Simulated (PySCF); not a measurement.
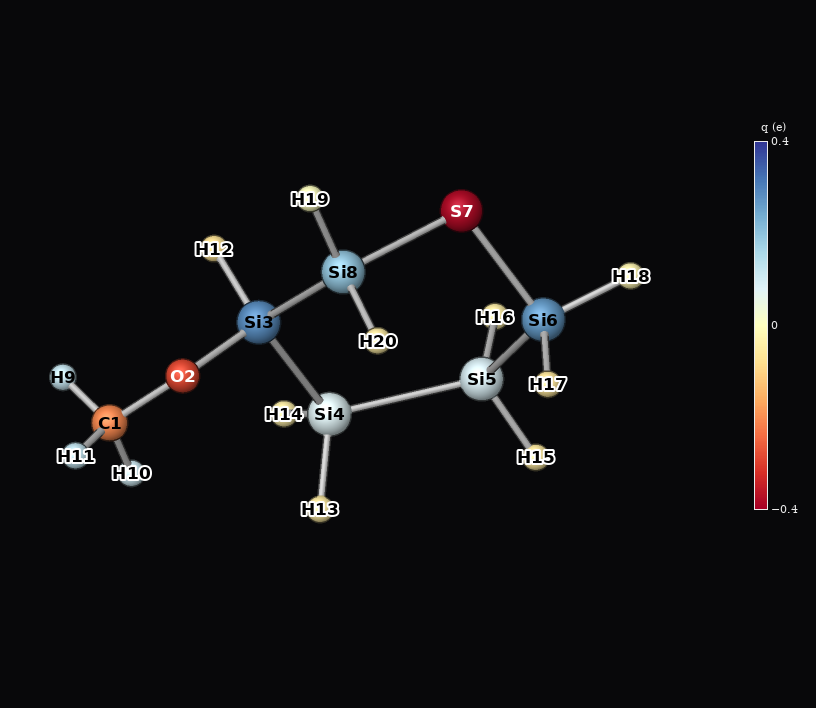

Atoms are coloured by their ESP-fitted charges. The computed structure is the end point of a GFN2-xTB optimisation. No frequency run is at hand to confirm it as a minimum. Method: PBE0/pcSseg-1, gas phase (PySCF 2.14.0).

> Which atom carries the highest charge (most positive or least negative)?

Si3 (0.28 e).

> And the lowest?

S7 (−0.38 e).

Give the ESP-fitted charges atom by atom.

```
atom  value (e)
  C1      −0.20
  O2      −0.29
 Si3       0.28
 Si4       0.08
 Si5       0.09
 Si6       0.27
  S7      −0.38
 Si8       0.19
  H9       0.12
 H10       0.11
 H11       0.12
 H12      −0.07
 H13      −0.05
 H14      −0.04
 H15      −0.05
 H16      −0.04
 H17      −0.06
 H18      −0.02
 H19       0.00
 H20      −0.05
```

The geometry is semi-empirical. Around Si such bond lengths and angles can be off by a tenth of an ångström or more and by several degrees, and values that hang on the shape move with them.

The PBE0/pcSseg-1 NMR shielding run behind this (20 atoms in its input) took 1.7 min of wall time on one thread of Arm Neoverse N1, with a peak memory of 1.1 GiB. The host was shared with other jobs.
